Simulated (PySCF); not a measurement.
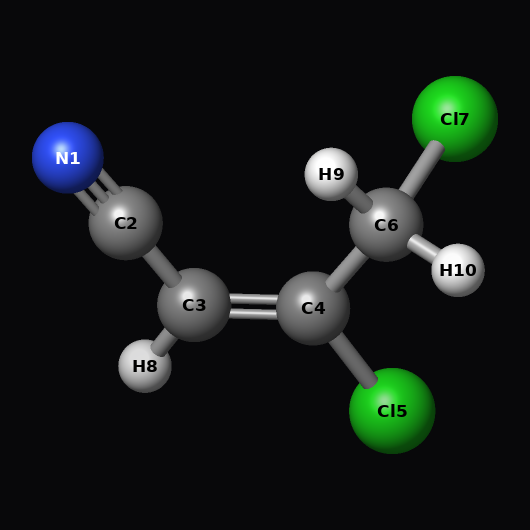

The geometry was computed by an optimisation with GFN2-xTB. No frequency run is at hand to confirm it as a minimum. Method: B3LYP/pcJ-1 indirect spin-spin coupling, non-relativistic, gas phase (PySCF 2.14.0). Isotopes: 13C, 1H, 15N.

Give the spin–spin coupling constants of these pairs, with the number of bonds between them: N1/C2, N1/C3, N1/C4, N1/H8.

```
  pair  bonds apart  J (Hz)
N1, C2            1   −22.6
N1, C3            2     3.9
N1, C4            3    −1.7
N1, H8            3    −1.7
```

Cost: the B3LYP/pcJ-1 indirect spin-spin coupling run behind this (10 atoms in its input) needed 34 s on one thread of Arm Neoverse V2, with a peak memory of 0.91 GiB. The host was shared with other jobs.
